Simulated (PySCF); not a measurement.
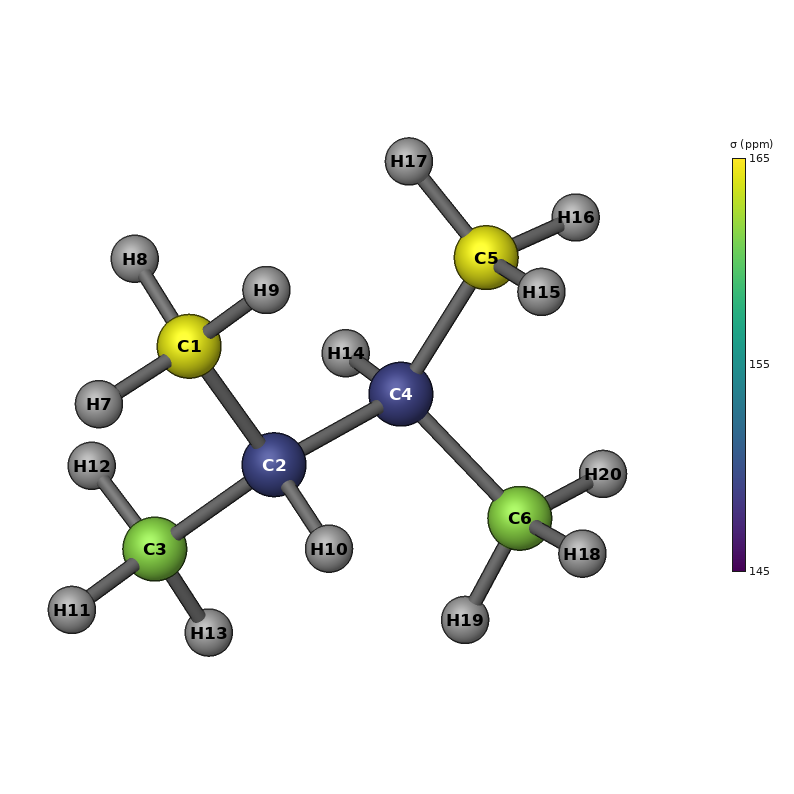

Atoms are coloured by their isotropic NMR shieldings (C only, the others grey). Geometry: an image of a reaction path computed with GFN2-xTB, not a minimum. Method: GIAO PBE0/pcSseg-1 NMR shielding, non-relativistic, gas phase (PySCF 2.14.0).

List the isotropic NMR shieldings of the C atoms.

| atom | σ (ppm) |
| --- | --- |
| C1 | 164.1 |
| C2 | 149.2 |
| C3 | 161.5 |
| C4 | 149.1 |
| C5 | 164.2 |
| C6 | 161.5 |

The PBE0/pcSseg-1 NMR shielding run behind this (20 atoms in its input) needed 68 s of wall time on one thread (processor not recorded).
